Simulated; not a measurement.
# Rb3Li2: what a guessed cell relaxes into

Where does this trial cell of Rb3Li2 go when cell and atoms are let free?

Computed with an electronic-structure code (DFT PBE, scalar-relativistic, plane waves, PAW, unless a step's input says otherwise).

### 1 The starting structure

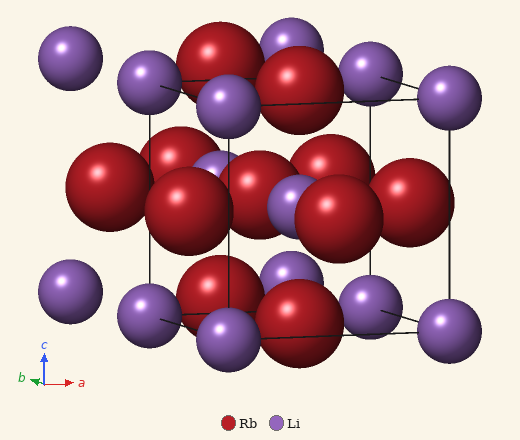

The starting structure, seen slightly off an axis (rubidium red, lithium purple). 1×2×1 cells are drawn. Atoms on the faces are drawn again on the opposite ones.

Coordinates:

```
CELL_PARAMETERS angstrom
5.30641 0.00000 0.00000
0.00000 5.30641 0.00000
0.00000 0.00000 5.30641
ATOMIC_POSITIONS crystal
Rb 0.00000 0.50000 0.50000
Rb 0.50000 0.00000 0.50000
Rb 0.50000 0.50000 0.00000
Li 0.50000 0.50000 0.50000
Li 0.00000 0.00000 0.00000
```

Recipe of the guess: random cell by space group and Wyckoff sites (Pm-3m, No. 221). Lengths come from tabulated atomic sizes and are only a guess.

### 2 The guess as it stands, on a coarse mesh

File input.yaml:

```yaml
crystal:
  lattice:
    - [5.30640928, 0.0, 0.0]
    - [0.0, 5.30640928, 0.0]
    - [0.0, 0.0, 5.30640928]
  atoms:
    - { symbol: Rb, position: [0.0, 0.5, 0.5] }
    - { symbol: Rb, position: [0.5, 0.0, 0.5] }
    - { symbol: Rb, position: [0.5, 0.5, 0.0] }
    - { symbol: Li, position: [0.5, 0.5, 0.5] }
    - { symbol: Li, position: [0.0, 0.0, 0.0] }
basis:
  ecutwfc: 420
kpoints:
  mp_grid: { grid: [4, 4, 4] }
hamiltonian:
  xc: pbe
scf:
  occupations: { method: gaussian, width: 0.1 }
  lower_state_search: "off"
output:
  forces: true
  stress: true
  eigenvalues: true
```

Run with:

```bash
$ dft run input.yaml --threads 1 --pin off --max-ram 2048MiB --backend cpu --events-out ev --progress --plain --runs-dir out
```

Log, shortened:

```text
[...]
SCF converged after 6 iterations
Free energy (F): -10205.965015 eV
[...]
E sigma→0 (E₀):  -10205.960184 eV
Entropy (-TS):   -0.009661 eV (-1.932 meV/atom)
Fermi energy:    6.272157 eV
[...]
--- Forces (eV/Å), atoms counted from 1 ---
  atom   1  Rb    -0.00000000     0.00000000     0.00000000
  atom   2  Rb    -0.00000000     0.00000000     0.00000000
  atom   3  Rb    -0.00000000     0.00000000     0.00000000
  atom   4  Li     0.00000000     0.00000000     0.00000000
  atom   5  Li    -0.00000000    -0.00000000    -0.00000000
[...]
--- Stress (GPa, compression-positive) ---
       10.882958       0.000000       0.000000
        0.000000      10.882958      -0.000000
        0.000000       0.000000      10.882958
  P = ⅓ Tr σ = 10.8830 GPa (108.830 kbar)
--- Band table (eV; the first three rows and the last of 10) ---
  k-point 0: bands = ["-42.3358", "-40.8228", "-22.6779", "-22.5020", "-22.5020", "-7.4127", "-7.4127", "-7.4127", "-6.5513", "-6.5513", "-6.5513", "-6.4078", "-6.4078", "-6.4078", "3.1096", "5.4261", "7.1657", "7.1657", "7.6423", "7.6423", "7.6423", "8.4179"]
[...]
```

Run time: 2 s. Hardware: 1 thread of Arm Neoverse V2, shared host; peak memory 0.33 GiB.

Read-out: pressure 10.9 GPa, largest force 0.00 eV/Å, gap on this mesh none (metal). A guess like this is first relaxed loosely on the coarse mesh.

### 3 A loose first relaxation

input.yaml, as its differences from that of step 2:

```diff
@@ -24 +24,6 @@
   eigenvalues: true
+relax:
+  adjacent_minimum: "off"
+  f_tol: 0.04
+  max_steps: 70
+  cell: { stress_tol: 0.4 }
```

Run with:

```bash
$ dft run input.yaml --threads 1 --pin off --max-ram 2048MiB --backend cpu --events-out ev --progress --plain --runs-dir out
```

Log:

```text
Warning: RAYON_NUM_THREADS=1 ignored (pool sized by the plan → 1); use --threads N
Engine: dft, aarch64-unknown-linux-gnu
Pseudopotentials: kind: paw
Pseudopotential: Rb, paw, valence charge 9, recommended cutoff 420 eV (normal), Rb.paw
Pseudopotential: Li, paw, valence charge 3, recommended cutoff 420 eV (normal), Li.paw
Functional definition: PBE
  parameter kappa = 0.804
  parameter beta = 0.06672455060314922
  exchange = pbe_x(kappa = kappa, mu = beta*pi^2/3)
  correlation = pbe_c(beta = beta)
Crystal: 5 atoms, lattice volume = 149.418 Å³
Basis set: ecut = 420 eV, 2945 PW (Γ), exchange–correlation on 72×72×72 points (8 copies of the dense FFT grid, shifted against one another)
Bands: 22, of which v1, the nominal top of the filled ones, is band 17 counted from 1 (16 counted from 0)
Symmetry: 48 space group operations
Space group: Pm-3m (ITA 221), of the structure as read, at distance tolerance 5.3e-5 Å
k-points: 10 of 64
Non-local potential: Rb, projectors of the file, l = 0: 3, l = 1: 2, l = 2: 2
Non-local potential: Li, projectors of the file, l = 0: 3, l = 1: 2, l = 2: 1
PAW form: soft (Blöchl's): semilocal exchange-correlation on the pseudo side does not see the compensation charge
PAW one-centre angular grid: Rb, 110 points (default); XC on 64 Gauss nodes
PAW one-centre angular grid: Li, 110 points (default); XC on 64 Gauss nodes
Initial density: superposition of atomic densities (neutral atoms: chi_scale 0, normalization atom), corrected by the library's trained network
Initial wavefunctions: pseudopotential atomic-orbital guess
Functional: x = pbe(κ = 0.804, μ = 0.2195149727645171), c = pbe(β = 0.06672455060314922)
SCF iter   1: F=—  HF=-10205.969366 eV  |F-HF|=—  |Δ(HF+E_count)|=         —  Δρ=2.93e-3  dr2=3.29e-2  ethr=1.77e-3  ⟨swp⟩=7.3  Hψ=1133  notcnv=0
preconditioner: auto → Resta (q_TF=auto, 2.121 Å⁻¹)  ε∞=2.6  [insulator: Δε(μ)=0.248 eV  Ē_g=11.668 eV  σ=0.100 eV  W_gap=0.78  n_scr=26 (ndim 8)  ℏωp=14.6 eV  f_vac=0.000  D(μ)=1.96/eV (n_scr^D=6)  ε∞_Penn≈2.6]
SCF iter   2: F=—  HF=-10205.964199 eV  |F-HF|=—  |Δ(HF+E_count)|=   5.17e-3  Δρ=1.57e-3  dr2=5.84e-3  ethr=9.95e-5  ⟨swp⟩=2.1  Hψ=376  notcnv=0
SCF iter   3: F=—  HF=-10205.964687 eV  |F-HF|=—  |Δ(HF+E_count)|=   4.88e-4  Δρ=6.84e-4  dr2=1.18e-3  ethr=1.77e-5  ⟨swp⟩=1.0  Hψ=213  notcnv=0
SCF iter   4: F=—  HF=-10205.964991 eV  |F-HF|=—  |Δ(HF+E_count)|=   3.04e-4  Δρ=7.35e-5  dr2=1.37e-5  ethr=3.57e-6  ⟨swp⟩=1.9  Hψ=318  notcnv=0
SCF iter   5: F=—  HF=-10205.965015 eV  |F-HF|=—  |Δ(HF+E_count)|=   2.39e-5  Δρ=1.17e-5  dr2=1.60e-7  ethr=4.16e-8  ⟨swp⟩=2.3  Hψ=338  notcnv=0
SCF iter   6: F=-10205.965015 eV  HF=-10205.965015 eV  |F-HF|=4.98e-9  |Δ(HF+E_count)|=   5.01e-8  Δρ=2.07e-6  dr2=1.48e-8  ethr=3.03e-10  ⟨swp⟩=8.7  Hψ=1127  notcnv=0
SCF 1 converged in 6 iterations: F = -10205.965015 eV  dr2 = 1.48e-8
relax step   1: F+E_penalty+E_count = -10205.96501504 eV  Δ(F+E_penalty+E_count) = +0.000e0 eV  max|allowed force component| = 1.278e-29 eV/Å  Δτ_max = 0.0000 Å  P = +10.883 GPa  Ω = 149.418 Å³  (6 SCF iters, dr2 threshold 1.00e-7 eV, accepted)
Crystal: 5 atoms, lattice volume = 172.353 Å³
Basis set: ecut = 420 eV, 3407 PW (Γ), exchange–correlation on 72×72×72 points (8 copies of the dense FFT grid, shifted against one another)
Initial density: handed on by an earlier stage of this run
Initial wavefunctions: those handed on with the density
iter 1 solved again at ethr=1.57e-4 eV; its pass at ethr=3.10e-3 eV (dr2=5.17e-2 eV) is discarded
SCF iter   1: F=—  HF=-10207.260554 eV  |F-HF|=—  |Δ(HF+E_count)|=         —  Δρ=3.56e-3  dr2=5.33e-2  ethr=1.57e-4  ⟨swp⟩=1.1  Hψ=1264  notcnv=0
preconditioner: auto → Resta (q_TF=auto, 2.071 Å⁻¹)  ε∞=2.4  [insulator: Δε(μ)=0.118 eV  Ē_g=11.562 eV  σ=0.100 eV  W_gap=0.55  n_scr=26 (ndim 8)  ℏωp=13.5 eV  f_vac=0.000  D(μ)=2.94/eV (n_scr^D=18)  ε∞_Penn≈2.4]
SCF iter   2: F=—  HF=-10207.243911 eV  |F-HF|=—  |Δ(HF+E_count)|=   1.66e-2  Δρ=1.54e-3  dr2=1.02e-2  ethr=1.57e-4  ⟨swp⟩=1.8  Hψ=298  notcnv=0
SCF iter   3: F=—  HF=-10207.240511 eV  |F-HF|=—  |Δ(HF+E_count)|=   3.40e-3  Δρ=4.68e-4  dr2=4.58e-4  ethr=3.08e-5  ⟨swp⟩=2.3  Hψ=328  notcnv=0
SCF iter   4: F=—  HF=-10207.240447 eV  |F-HF|=—  |Δ(HF+E_count)|=   6.41e-5  Δρ=6.99e-5  dr2=2.65e-5  ethr=1.39e-6  ⟨swp⟩=2.7  Hψ=342  notcnv=0
SCF iter   5: F=—  HF=-10207.240444 eV  |F-HF|=—  |Δ(HF+E_count)|=   2.96e-6  Δρ=2.06e-5  dr2=5.67e-7  ethr=8.04e-8  ⟨swp⟩=2.1  Hψ=271  notcnv=0
SCF iter   6: F=-10207.240445 eV  HF=-10207.240445 eV  |F-HF|=1.13e-8  |Δ(HF+E_count)|=   4.93e-7  Δρ=3.31e-6  dr2=3.26e-8  ethr=1.52e-9  ⟨swp⟩=6.9  Hψ=1045  notcnv=0
SCF 2 converged in 6 iterations: F = -10207.240445 eV  dr2 = 3.26e-8
relax step   2: F+E_penalty+E_count = -10207.24044478 eV  Δ(F+E_penalty+E_count) = -1.275e0 eV  max|allowed force component| = 2.357e-29 eV/Å  Δτ_max = 0.0000 Å  P = +7.259 GPa  Ω = 172.353 Å³  energy of the carried Pulay correction = -2.613e-4 eV  (6 SCF iters, dr2 threshold 5.00e-7 eV, accepted)
Crystal: 5 atoms, lattice volume = 197.522 Å³
Basis set: ecut = 420 eV, 3887 PW (Γ), exchange–correlation on 72×72×72 points (8 copies of the dense FFT grid, shifted against one another)
iter 1 solved again at ethr=1.13e-4 eV; its pass at ethr=3.10e-3 eV (dr2=3.71e-2 eV) is discarded
SCF iter   1: F=—  HF=-10208.213005 eV  |F-HF|=—  |Δ(HF+E_count)|=         —  Δρ=2.88e-3  dr2=3.80e-2  ethr=1.13e-4  ⟨swp⟩=2.0  Hψ=1356  notcnv=0
preconditioner: auto → Kerker (q_TF=auto, 2.025 Å⁻¹)  [metal: Δε(μ)=0.021 eV  Ē_g=2.089 eV  σ=0.100 eV  W_gap=0.12  n_scr=26 (ndim 8)  ℏωp=5.9 eV  f_vac=0.000  D(μ)=4.28/eV (n_scr^D=26)]
SCF iter   2: F=—  HF=-10208.204509 eV  |F-HF|=—  |Δ(HF+E_count)|=   8.50e-3  Δρ=1.79e-3  dr2=1.79e-2  ethr=1.13e-4  ⟨swp⟩=1.0  Hψ=220  notcnv=0
SCF iter   3: F=—  HF=-10208.198515 eV  |F-HF|=—  |Δ(HF+E_count)|=   5.99e-3  Δρ=6.07e-4  dr2=1.30e-3  ethr=5.41e-5  ⟨swp⟩=2.3  Hψ=326  notcnv=0
SCF iter   4: F=—  HF=-10208.198225 eV  |F-HF|=—  |Δ(HF+E_count)|=   2.90e-4  Δρ=1.82e-4  dr2=1.06e-4  ethr=3.93e-6  ⟨swp⟩=2.7  Hψ=301  notcnv=0
SCF iter   5: F=—  HF=-10208.198199 eV  |F-HF|=—  |Δ(HF+E_count)|=   2.58e-5  Δρ=4.22e-5  dr2=1.04e-5  ethr=3.22e-7  ⟨swp⟩=2.1  Hψ=378  notcnv=0
SCF iter   6: F=—  HF=-10208.198197 eV  |F-HF|=—  |Δ(HF+E_count)|=   2.33e-6  Δρ=1.38e-5  dr2=6.85e-7  ethr=3.16e-8  ⟨swp⟩=2.0  Hψ=382  notcnv=0
SCF iter   7: F=-10208.198197 eV  HF=-10208.198197 eV  |F-HF|=1.81e-8  |Δ(HF+E_count)|=   1.22e-7  Δρ=4.10e-6  dr2=4.67e-8  ethr=1.52e-9  ⟨swp⟩=6.8  Hψ=1025  notcnv=0
SCF 3 converged in 7 iterations: F = -10208.198197 eV  dr2 = 4.67e-8
relax step   3: F+E_penalty+E_count = -10208.19819676 eV  Δ(F+E_penalty+E_count) = -9.578e-1 eV  max|allowed force component| = 2.939e-30 eV/Å  Δτ_max = 0.0000 Å  P = +5.057 GPa  Ω = 197.522 Å³  energy of the carried Pulay correction = -5.087e-4 eV  (7 SCF iters, dr2 threshold 5.00e-7 eV, accepted)
[... from here on, the SCF cycles and remarks between the steps are left out ...]
relax step   4: F+E_penalty+E_count = -10208.90251254 eV  Δ(F+E_penalty+E_count) = -7.043e-1 eV  max|allowed force component| = 2.678e-29 eV/Å  Δτ_max = 0.0000 Å  P = +3.267 GPa  Ω = 225.030 Å³  energy of the carried Pulay correction = -7.418e-4 eV  (6 SCF iters, dr2 threshold 5.00e-7 eV, accepted)
relax step   5: F+E_penalty+E_count = -10209.38131315 eV  Δ(F+E_penalty+E_count) = -4.788e-1 eV  max|allowed force component| = 8.617e-30 eV/Å  Δτ_max = 0.0000 Å  P = +1.941 GPa  Ω = 254.980 Å³  energy of the carried Pulay correction = -9.607e-4 eV  (6 SCF iters, dr2 threshold 5.00e-7 eV, accepted)
relax step   6: F+E_penalty+E_count = -10209.66702478 eV  Δ(F+E_penalty+E_count) = -2.857e-1 eV  max|allowed force component| = 5.175e-29 eV/Å  Δτ_max = 0.0000 Å  P = +0.939 GPa  Ω = 287.476 Å³  energy of the carried Pulay correction = -1.166e-3 eV  (6 SCF iters, dr2 threshold 5.00e-7 eV, accepted)
relax step   7: F+E_penalty+E_count = -10209.78233632 eV  Δ(F+E_penalty+E_count) = -1.153e-1 eV  max|allowed force component| = 3.333e-30 eV/Å  Δτ_max = 0.0000 Å  P = +0.141 GPa  Ω = 322.622 Å³  energy of the carried Pulay correction = -1.358e-3 eV  (6 SCF iters, dr2 threshold 5.00e-7 eV, accepted)
relax step   8: F+E_penalty+E_count = -10209.87388801 eV  Δ(F+E_penalty+E_count) = -9.155e-2 eV  max|allowed force component| = 5.105e-30 eV/Å  Δτ_max = 0.0000 Å  P = +0.495 GPa  Ω = 322.622 Å³  stress off target by 4.95e-1 GPa  SCF on the basis re-selected at this cell (its energy is not comparable with the rows above)  (6 SCF iters)
relax step   9: F+E_penalty+E_count = -10209.92629636 eV  Δ(F+E_penalty+E_count) = -5.241e-2 eV  max|allowed force component| = 2.186e-29 eV/Å  Δτ_max = 0.0000 Å  P = +0.182 GPa  Ω = 348.083 Å³  energy of the carried Pulay correction = -7.547e-5 eV  (5 SCF iters, dr2 threshold 5.00e-7 eV, accepted)
relax step  10: F+E_penalty+E_count = -10209.93670522 eV  Δ(F+E_penalty+E_count) = -1.041e-2 eV  max|allowed force component| = 3.886e-29 eV/Å  Δτ_max = 0.0000 Å  P = +0.024 GPa  Ω = 364.836 Å³  energy of the carried Pulay correction = -1.519e-4 eV  (7 SCF iters, accepted)
iter 1 solved again at ethr=8.60e-7 eV; its pass at ethr=3.10e-3 eV (dr2=2.84e-4 eV) is discarded
SCF iter   1: F=—  HF=-10209.935210 eV  |F-HF|=—  |Δ(HF+E_count)|=         —  Δρ=1.05e-4  dr2=1.52e-6  ethr=8.60e-7  ⟨swp⟩=3.0  Hψ=1807  notcnv=0
preconditioner: auto → Resta (q_TF=auto, 1.828 Å⁻¹)  ε∞=6.7  [insulator: Δε(μ)=0.145 eV  Ē_g=1.815 eV  σ=0.100 eV  W_gap=0.68  n_scr=32 (ndim 8)  ℏωp=4.3 eV  f_vac=0.000  D(μ)=3.14/eV (n_scr^D=18)  ε∞_Penn≈6.7]
SCF iter   2: F=—  HF=-10209.936466 eV  |F-HF|=—  |Δ(HF+E_count)|=   1.26e-3  Δρ=5.29e-5  dr2=2.69e-7  ethr=4.62e-9  ⟨swp⟩=2.0  Hψ=393  notcnv=0
SCF iter   3: F=—  HF=-10209.936812 eV  |F-HF|=—  |Δ(HF+E_count)|=   3.46e-4  Δρ=8.80e-6  dr2=4.56e-8  ethr=8.14e-10  ⟨swp⟩=2.1  Hψ=394  notcnv=0
SCF iter   4: F=—  HF=-10209.936821 eV  |F-HF|=—  |Δ(HF+E_count)|=   9.27e-6  Δρ=1.60e-6  dr2=6.92e-9  ethr=1.38e-10  ⟨swp⟩=2.0  Hψ=393  notcnv=0
SCF iter   5: F=-10209.936822 eV  HF=-10209.936822 eV  |F-HF|=1.88e-9  |Δ(HF+E_count)|=   2.73e-7  Δρ=2.25e-7  dr2=5.98e-10  ethr=9.70e-12  ⟨swp⟩=5.5  Hψ=704  notcnv=0
SCF 11 converged in 5 iterations: F = -10209.936822 eV  dr2 = 5.98e-10
relax step  11: F+E_penalty+E_count = -10209.93682160 eV  Δ(F+E_penalty+E_count) = -1.164e-4 eV  max|allowed force component| = 4.128e-29 eV/Å  Δτ_max = 0.0000 Å  P = +0.024 GPa  Ω = 364.836 Å³  stress off target by 2.38e-2 GPa  SCF on the basis re-selected at this cell (its energy is not comparable with the rows above)  (5 SCF iters)
basis re-selected at this cell: Δ(F+E_penalty+E_count) = -1.164e-4 eV, ΔP = -0.000 GPa vs the last step (what re-selecting the basis moved, of the pressure what is left beyond the Pulay correction that the steps carried, after the strain that the cell walked since its last selection, with what the two solves' SCF thresholds leave and, on support functions, any second-order correction that the steps lacked; it is no measure of the basis error at this ecutwfc). This SCF's stress stands 2.38e-2 GPa from its target on what of the cell is left free (relax.cell.stress_tol is 4.00e-1 GPa) and its largest allowed force component is 4.13e-29 eV/Å (relax.f_tol is 4.00e-2 eV/Å): within both
SCF converged after 5 iterations
Free energy (F): -10209.936822 eV
Harris-Foulkes:  -10209.936822 eV  (|F-HF|=1.88e-9)
Internal energy: -10209.921105 eV  (E = F + TS)
E sigma→0 (E₀):  -10209.928963 eV
Entropy (-TS):   -0.015716 eV (-3.143 meV/atom)
Fermi energy:    1.184260 eV
--- Per-component energies (eV) ---
  E_band       = -559.867887
  E_kinetic    = 613.197763
  E_local      = -2574.431863  (includes V_loc(G=0)·N_el)
  E_nonlocal   = 453.948923
  E_hartree    = 756.360885
  E_xc         = -406.329860
  E_vxc        = -429.362065  (∫ρ·V_xc dr)
  E_paw        = -7895.954524  (= ΣΔE_a)
  E_vpaw       = -135.942815  (= ΣTr[D̂ρ^β])
  E_aug_tail   = 0.000032  (compensation charges beyond the density's cutoff)
  E_ewald      = -1156.712461
  E_smearing   = -0.015716  (= −TS)
  E_closure    = 0.000000  (closes the sum)
  Σ components = -10209.936822   (vs F -10209.936822, Δ=0.00e0)
--- Forces (eV/Å), atoms counted from 1 ---
  atom   1  Rb     0.00000000    -0.00000000    -0.00000000
  atom   2  Rb     0.00000000     0.00000000     0.00000000
  atom   3  Rb     0.00000000     0.00000000    -0.00000000
  atom   4  Li    -0.00000000     0.00000000    -0.00000000
  atom   5  Li     0.00000000     0.00000000    -0.00000000
  max |Σ_I F_I| component: 4.60e-29 eV/Å
--- Stress (GPa, compression-positive) ---
        0.023787      -0.000000       0.000000
       -0.000000       0.023787       0.000000
        0.000000       0.000000       0.023787
  P = ⅓ Tr σ = 0.0238 GPa (0.238 kbar)
--- Band table (eV; the first three rows and the last of 10) ---
  k-point 0: bands = ["-47.2159", "-46.6308", "-27.5077", "-27.5038", "-27.5038", "-11.6399", "-11.6399", "-11.6399", "-11.5894", "-11.5894", "-11.5894", "-11.5719", "-11.5719", "-11.5719", "-0.9518", "0.9270", "2.0477", "2.0477", "2.0477", "2.4599", "2.4599", "3.3384"]
  k-point 1: bands = ["-47.2159", "-46.6308", "-27.5072", "-27.5043", "-27.5038", "-11.6349", "-11.6349", "-11.6306", "-11.5912", "-11.5912", "-11.5898", "-11.5818", "-11.5752", "-11.5752", "-0.7502", "0.6806", "1.5827", "2.1210", "2.1210", "2.6962", "2.8222", "2.8222"]
  k-point 2: bands = ["-47.2159", "-46.6308", "-27.5064", "-27.5051", "-27.5038", "-11.6286", "-11.6286", "-11.6123", "-11.6008", "-11.5946", "-11.5946", "-11.5902", "-11.5781", "-11.5781", "-0.3231", "0.0601", "1.8351", "2.2372", "2.3171", "2.3171", "2.4209", "2.4209"]
  k-point 9: bands = ["-47.2159", "-46.6308", "-27.5051", "-27.5051", "-27.5051", "-11.6743", "-11.6221", "-11.6221", "-11.6221", "-11.5804", "-11.5804", "-11.5682", "-11.5682", "-11.5682", "0.8897", "0.9237", "1.0600", "1.0600", "1.0600", "1.7587", "1.7587", "1.7587"]
--- Relaxed structure (9 steps of the walk, 9 accepted, 2 SCFs on fresh bases) ---
  F+E_penalty+E_count = -10209.93682160 eV   max|allowed force component| = 4.128e-29 eV/Å   (the final SCF, on the basis selected at the relaxed cell)
  cell:  # Å, volume = 364.8356 Å³
    - [7.145496404820907, 6.531109306200674e-33, -5.007417855406813e-33]
    - [6.145923317323225e-33, 7.145496404820907, -7.703719777548943e-34]
    - [-1.412348625883973e-33, -2.5679065925163148e-34, 7.145496404820907]
  atoms:
    - { symbol: Rb, position: [5.255128126826018e-36, 0.49999999999999994, 0.49999999999999994] }
    - { symbol: Rb, position: [0.49999999999999994, 1.034957787780698e-36, 0.49999999999999994] }
    - { symbol: Rb, position: [0.49999999999999994, 0.49999999999999994, 1.2098136691766628e-36] }
    - { symbol: Li, position: [0.49999999999999994, 0.49999999999999994, 0.49999999999999994] }
    - { symbol: Li, position: [4.192760497221781e-35, -2.2494972911382565e-36, -3.705054361878474e-36] }
```

It took 26 s on 1 thread of Arm Neoverse V2, shared host; peak memory 0.46 GiB.

The steps of the relaxation:

```csv
step,energy from step 1 (eV/cell),largest force component (eV/Å),pressure (GPa),volume (Å³)
1,0.0000,0.0000,10.88,149.42
2,-1.2754,0.0000,7.26,172.35
3,-2.2332,0.0000,5.06,197.52
4,-2.9375,0.0000,3.27,225.03
5,-3.4163,0.0000,1.94,254.98
6,-3.7020,0.0000,0.94,287.48
7,-3.8173,0.0000,0.14,322.62
8,-3.9089,0.0000,0.49,322.62
9,-3.9613,0.0000,0.18,348.08
10,-3.9717,0.0000,0.02,364.84
11,-3.9718,0.0000,0.02,364.84
```

Step 1 is the start. Steps 8, 11 each repeat the geometry before them on a plane-wave basis chosen anew, so the energy can jump there without any move.

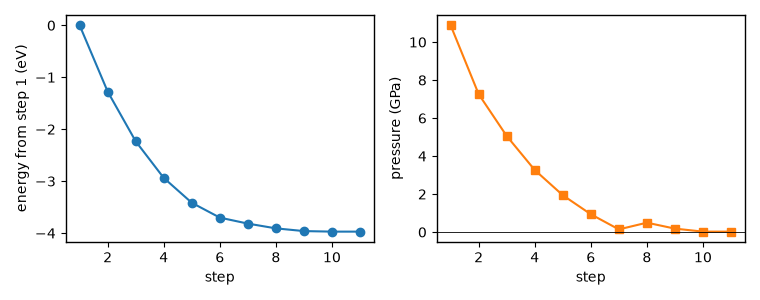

Energy and pressure along the relaxation.

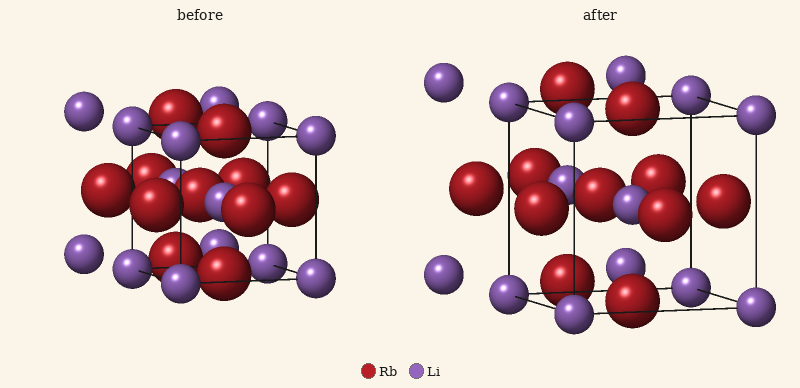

Before and after, at one scale.

|  | before | after | change |
| --- | --- | --- | --- |
| a (Å) | 5.306 | 7.145 | +34.7 % |
| b (Å) | 5.306 | 7.145 | +34.7 % |
| c (Å) | 5.306 | 7.145 | +34.7 % |
| volume (Å³/atom) | 29.88 | 72.97 | +144.2 % |
| shortest distance (Å) | 2.653 | 3.573 | +34.7 % |
| space group (0.01 Å) | Pm-3m | Pm-3m | same |

Forces and stress were held to the start's 48 operations: a distortion of lower symmetry was not tested.

(Continued in part 2 of 2.)
